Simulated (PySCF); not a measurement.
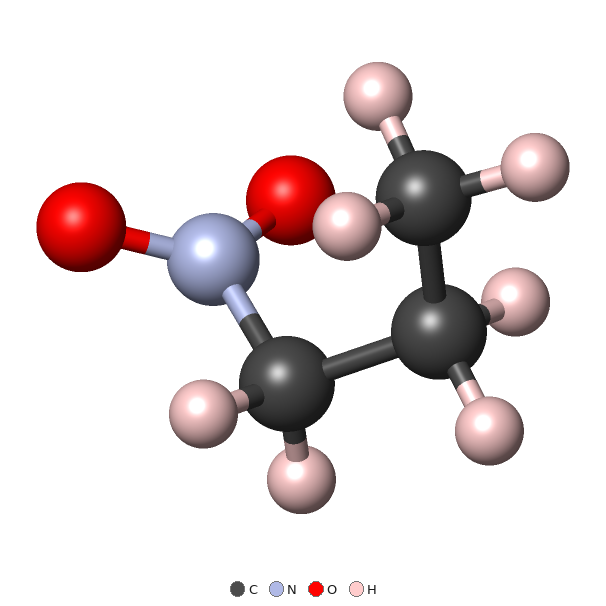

Figure made from data computed with PySCF.

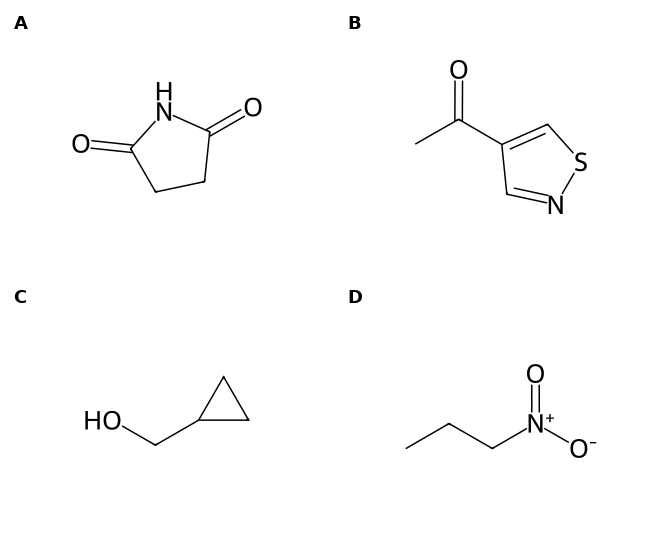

Which structural formula matches the 3D model?

D, `CCC[N+](=O)[O-]`.

Timing: 4 timed runs behind this (inputs of 12 to 13 atoms) needed 66 s to 4.9 min of wall time each, on one thread of Arm Neoverse V1 or Intel Xeon Platinum 8488C. The hosts were shared with other jobs, which can slow a run.
